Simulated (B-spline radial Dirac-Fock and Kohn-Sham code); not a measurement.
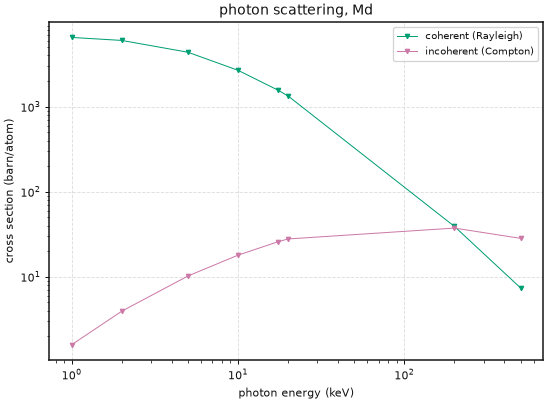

Coherent and incoherent photon scattering cross sections against photon energy, computed at the marked points and joined by straight lines. The figure is for neutral Md ([Rn] 5f13 6d1 7s1), which is not the ground configuration. Level of theory: Thomson × f² and Klein–Nishina × S on Dirac–Fock densities, without anomalous dispersion; calculated with a radial B-spline solver.

> Where does Compton scattering overtake Rayleigh scattering?

Between 200 keV and 500 keV.

> What are the two cross sections at 2.000 keV?

Coherent 6020 b, incoherent 3.93 b.
